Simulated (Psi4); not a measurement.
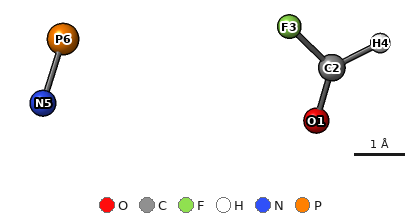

*The structure as given in the input (ball-and-stick view, seen at an oblique angle; atoms are numbered from 1 in the order of the input).*

CHFNOP: interaction calculation (part 1 of 2)

The run: interaction calculation of CHFNOP, SMILES O=CF.N#P. Method and program: SAPT0/def2-SVPD, RHF (Psi4 1.11).

The input (calc.inp):
```
memory 1.6 GB

molecule molecule1 {
  0 1
  O     -0.889680     0.196020     0.829980
  C     -0.049740     0.073340     0.022930
  F      0.584370    -1.090860    -0.181350
  H      0.355050     0.821510    -0.671560
  --
  0 1
  N     -0.614990    -5.139030     2.917610
  P      0.773690    -4.644870     2.693870
  units angstrom
  symmetry c1
  no_reorient
  no_com
}

set globals {
  basis def2-SVPD
  scf_type df
  freeze_core true
}

result, w = energy("sapt0", return_wfn=True)
```

Command:
```bash
psi4 -n 1 calc.inp calc.out
```

Output:
```
Psi4 1.11 release

   => Loading Basis Set <=

    Name: DEF2-SVPD
    Role: ORBITAL
    Keyword: BASIS

   => Loading Basis Set <=

    Name: DEF2-SVPD
    Role: ORBITAL
    Keyword: BASIS

  //>>>>>>>>>>>>>>>>>>>>>>>>>>>>>>>>>>>//
  //              Dimer HF             //
  //<<<<<<<<<<<<<<<<<<<<<<<<<<<<<<<<<<<//

   => Loading Basis Set <=

    Name: DEF2-SVPD
    Role: ORBITAL
    Keyword: BASIS

         ---------------------------------------------------------
                                   SCF
                              RHF Reference
                        1 Threads,   1525 MiB Core
         ---------------------------------------------------------

  ==> Geometry <==

    Molecular point group: c1
    Full point group: C1

    Geometry (in Angstrom), charge = 0, multiplicity = 1:

       Center              X                  Y                   Z               Mass
    ------------   -----------------  -----------------  -----------------  -----------------
         O           -0.889680000000     0.196020000000     0.829980000000    15.994914619570
         C           -0.049740000000     0.073340000000     0.022930000000    12.000000000000
         F            0.584370000000    -1.090860000000    -0.181350000000    18.998403162730
         H            0.355050000000     0.821510000000    -0.671560000000     1.007825032230
         N           -0.614990000000    -5.139030000000     2.917610000000    14.003074004430
         P            0.773690000000    -4.644870000000     2.693870000000    30.973761998420

  Running in c1 symmetry.

  Rotational constants: A =      0.29025  B =      0.01194  C =      0.01161 [cm^-1]
  Rotational constants: A =   8701.54654  B =    357.95031  C =    347.92160 [MHz]
  Nuclear repulsion =  157.871508924371398

  Charge       = 0
  Multiplicity = 1
  Electrons    = 46
  Nalpha       = 23
  Nbeta        = 23

  ==> Algorithm <==

  SCF Algorithm Type is DF.
  DIIS enabled.
  MOM disabled.
  Fractional occupation disabled.
  Guess Type is SAD.
  Energy threshold   = 1.00e-08
  Density threshold  = 1.00e-08
  Integral threshold = 1.00e-12

  ==> Primary Basis <==

  Basis Set: DEF2-SVPD
    Blend: DEF2-SVPD
    Number of shells: 48
    Number of basis functions: 118
    Number of Cartesian functions: 128
    Spherical Harmonics?: true
    Max angular momentum: 2

   => Loading Basis Set <=

    Name: (DEF2-SVPD AUX)
    Role: JKFIT
    Keyword: DF_BASIS_SCF

  ==> Integral Setup <==

  DFHelper Memory: AOs need 0.047 GiB; user supplied 1.118 GiB.
  SCF_SUBTYPE=INCORE selected. In-core MEM_DF algorithm will be used.
  Using in-core AOs.

  ==> MemDFJK: Density-Fitted J/K Matrices <==

    J tasked:                   Yes
    K tasked:                   Yes
    wK tasked:                   No
    Memory [MiB]:              1144
    Algorithm:                 Core
    Schwarz Cutoff:           1E-12
    Mask sparsity (%):       9.5662
    Fitting Condition:        1E-10

   => Auxiliary Basis Set <=

  Basis Set: (DEF2-SVPD AUX)
    Blend: DEF2-UNIVERSAL-JKFIT
    Number of shells: 144
    Number of basis functions: 452
    Number of Cartesian functions: 543
    Spherical Harmonics?: true
    Max angular momentum: 4

  Minimum eigenvalue in the overlap matrix is 6.3202201728E-04.
  Reciprocal condition number of the overlap matrix is 9.3350847144E-05.
    Using symmetric orthogonalization.

  ==> Pre-Iterations <==

  SCF Guess: Superposition of Atomic Densities via on-the-fly atomic UHF (no occupation information).

   -------------------------
    Irrep   Nso     Nmo
   -------------------------
     A        118     118
   -------------------------
    Total     118     118
   -------------------------

  ==> Iterations <==

                           Total Energy        Delta E     RMS |[F,P]|

   @DF-RHF iter SAD:  -606.11476875065489   -6.06115e+02   0.00000e+00
   @DF-RHF iter   1:  -607.36928858535271   -1.25452e+00   5.67056e-03 DIIS/ADIIS
   @DF-RHF iter   2:  -607.36364699058038    5.64159e-03   5.81481e-03 DIIS/ADIIS
   @DF-RHF iter   3:  -607.57924320843063   -2.15596e-01   6.79370e-04 DIIS/ADIIS
   @DF-RHF iter   4:  -607.58243545233086   -3.19224e-03   3.83184e-04 DIIS/ADIIS
   @DF-RHF iter   5:  -607.58354293394450   -1.10748e-03   9.01424e-05 DIIS
   @DF-RHF iter   6:  -607.58365282501563   -1.09891e-04   4.26877e-05 DIIS
   @DF-RHF iter   7:  -607.58368014372729   -2.73187e-05   1.51139e-05 DIIS
   @DF-RHF iter   8:  -607.58368403762427   -3.89390e-06   3.50197e-06 DIIS
   @DF-RHF iter   9:  -607.58368427951018   -2.41886e-07   1.05138e-06 DIIS
   @DF-RHF iter  10:  -607.58368429833740   -1.88272e-08   2.87532e-07 DIIS
   @DF-RHF iter  11:  -607.58368430008966   -1.75226e-09   1.08057e-07 DIIS
   @DF-RHF iter  12:  -607.58368430039661   -3.06954e-10   3.94670e-08 DIIS
   @DF-RHF iter  13:  -607.58368430047517   -7.85576e-11   2.33283e-08 DIIS
   @DF-RHF iter  14:  -607.58368430051860   -4.34284e-11   1.32373e-08 DIIS
   @DF-RHF iter  15:  -607.58368430053110   -1.25056e-11   6.41779e-09 DIIS
  Energy and wave function converged.

  ==> Post-Iterations <==

    Orbital Energies [Eh]
    ---------------------

    Doubly Occupied:

       1A    -79.964080     2A    -26.352559     3A    -20.612488
       4A    -15.609236     5A    -11.454288     6A     -7.537049
       7A     -5.433688     8A     -5.433088     9A     -5.433057
      10A     -1.658230    11A     -1.446667    12A     -1.122919
      13A     -0.914686    14A     -0.807084    15A     -0.742921
      16A     -0.738371    17A     -0.652350    18A     -0.651400
      19A     -0.571342    20A     -0.523717    21A     -0.479465
      22A     -0.438421    23A     -0.438016

    Virtual:

      24A      0.049922    25A      0.053677    26A      0.086221
      27A      0.115871    28A      0.120374    29A      0.152036
      30A      0.160700    31A      0.164548    32A      0.172742
      33A      0.199910    34A      0.207482    35A      0.231421
      36A      0.239795    37A      0.266627    38A      0.272847
      39A      0.310212    40A      0.314004    41A      0.323198
      42A      0.349417    43A      0.361573    44A      0.371714
      45A      0.405700    46A      0.418063    47A      0.440169
      48A      0.454381    49A      0.474556    50A      0.508302
      51A      0.513923    52A      0.517429    53A      0.533443
      54A      0.538912    55A      0.579450    56A      0.605934
      57A      0.606873    58A      0.624124    59A      0.678888
      60A      0.681395    61A      0.688471    62A      0.715814
      63A      0.742197    64A      0.760731    65A      0.774518
      66A      0.791534    67A      0.809267    68A      0.840621
      69A      0.853306    70A      0.868577    71A      0.881587
      72A      0.926170    73A      0.931211    74A      0.936180
      75A      0.949558    76A      1.050775    77A      1.061064
      78A      1.103294    79A      1.111609    80A      1.207370
      81A      1.225457    82A      1.283547    83A      1.284881
      84A      1.356726    85A      1.364946    86A      1.379246
      87A      1.571079    88A      1.619108    89A      1.690411
      90A      1.710846    91A      1.830024    92A      1.882128
      93A      1.943873    94A      1.991180    95A      2.063202
      96A      2.160677    97A      2.186949    98A      2.232684
      99A      2.312626   100A      2.362827   101A      2.508706
     102A      2.697374   103A      2.698650   104A      2.739196
     105A      2.739480   106A      2.919964   107A      3.005456
     108A      3.193619   109A      3.240965   110A      3.320994
     111A      3.528544   112A      3.640520   113A      3.697826
     114A      3.739701   115A      3.819293   116A      4.013338
     117A      4.168309   118A      4.368982

    Final Occupation by Irrep:
              A
    DOCC [    23 ]
    NA   [    23 ]
    NB   [    23 ]

  @DF-RHF Final Energy:  -607.58368430053110

   => Energetics <=

    Nuclear Repulsion Energy =            157.8715089243713976
    One-Electron Energy =               -1152.8801402092835815
    Two-Electron Energy =                 387.4249469843811085
    Total Energy =                       -607.5836843005311039

Computation Completed

Properties will be evaluated at   0.000000,   0.000000,   0.000000 [a0]

Properties computed using the SCF density matrix

 Multipole Moments:

 ------------------------------------------------------------------------------------
     Multipole            Electronic (a.u.)      Nuclear  (a.u.)        Total (a.u.)
 ------------------------------------------------------------------------------------

 L = 1.  Multiply by 2.5417464519 to convert [e a0] to [Debye]
 Dipole X            :         -8.7534017           10.3914528            1.6380510
 Dipole Y            :        213.8048460         -212.8479604            0.9568856
 Dipole Z            :       -124.2867174          123.4086213           -0.8780961
 Magnitude           :                                                    2.0904292

 ------------------------------------------------------------------------------------

	total time  =          5 seconds =       0.08 minutes

  //>>>>>>>>>>>>>>>>>>>>>>>>>>>>>>>>>>>//
  //            Monomer A HF           //
  //<<<<<<<<<<<<<<<<<<<<<<<<<<<<<<<<<<<//

  ==> Geometry <==

    Molecular point group: c1
    Full point group: C1

    Geometry (in Angstrom), charge = 0, multiplicity = 1:

       Center              X                  Y                   Z               Mass
    ------------   -----------------  -----------------  -----------------  -----------------
         O           -0.889680000000     0.196020000000     0.829980000000    15.994914619570
         C           -0.049740000000     0.073340000000     0.022930000000    12.000000000000
         F            0.584370000000    -1.090860000000    -0.181350000000    18.998403162730
         H            0.355050000000     0.821510000000    -0.671560000000     1.007825032230
      Gh(N)          -0.614990000000    -5.139030000000     2.917610000000    14.003074004430
      Gh(P)           0.773690000000    -4.644870000000     2.693870000000    30.973761998420

  Running in c1 symmetry.

  Rotational constants: A =      0.29025  B =      0.01194  C =      0.01161 [cm^-1]
  Rotational constants: A =   8701.54654  B =    357.95031  C =    347.92160 [MHz]
  Nuclear repulsion =   67.642179664515808

  Charge       = 0
  Multiplicity = 1
  Electrons    = 24
  Nalpha       = 12
  Nbeta        = 12

  ==> Iterations <==

                           Total Energy        Delta E     RMS |[F,P]|

   @DF-RHF iter SAD:  -211.94483533929866   -2.11945e+02   0.00000e+00
   @DF-RHF iter   1:  -212.49800252146775   -5.53167e-01   4.14858e-03 DIIS/ADIIS
   @DF-RHF iter   2:  -212.54271338058106   -4.47109e-02   3.19183e-03 DIIS/ADIIS
   @DF-RHF iter   3:  -212.59215268546711   -4.94393e-02   2.83386e-04 DIIS/ADIIS
   @DF-RHF iter   4:  -212.59294266093852   -7.89975e-04   1.50828e-04 DIIS/ADIIS
   @DF-RHF iter   5:  -212.59312670169919   -1.84041e-04   4.28194e-05 DIIS
   @DF-RHF iter   6:  -212.59316866386803   -4.19622e-05   1.61604e-05 DIIS
   @DF-RHF iter   7:  -212.59317421441884   -5.55055e-06   4.67541e-06 DIIS
   @DF-RHF iter   8:  -212.59317459733523   -3.82916e-07   1.23113e-06 DIIS
   @DF-RHF iter   9:  -212.59317462236640   -2.50312e-08   2.41054e-07 DIIS
   @DF-RHF iter  10:  -212.59317462336935   -1.00295e-09   5.50349e-08 DIIS
   @DF-RHF iter  11:  -212.59317462341633   -4.69811e-11   8.27973e-09 DIIS
  Energy and wave function converged.

  ==> Post-Iterations <==

    Final Occupation by Irrep:
              A
    DOCC [    12 ]
    NA   [    12 ]
    NB   [    12 ]

  @DF-RHF Final Energy:  -212.59317462341633

   => Energetics <=

    Nuclear Repulsion Energy =             67.6421796645158082
    One-Electron Energy =                -427.6294395095048912
    Two-Electron Energy =                 147.3940852215727375
    Total Energy =                       -212.5931746234163313

Computation Completed

Properties will be evaluated at   0.000000,   0.000000,   0.000000 [a0]

Properties computed using the SCF density matrix

 Multipole Moments:

 ------------------------------------------------------------------------------------
     Multipole            Electronic (a.u.)      Nuclear  (a.u.)        Total (a.u.)
 ------------------------------------------------------------------------------------
```

The Psi4 run behind this (6 atoms in its input) took 21 s of wall time on one thread of Intel Xeon at 2.5 GHz (Skylake/Cascade Lake). The host was shared with other jobs, which can slow a run.
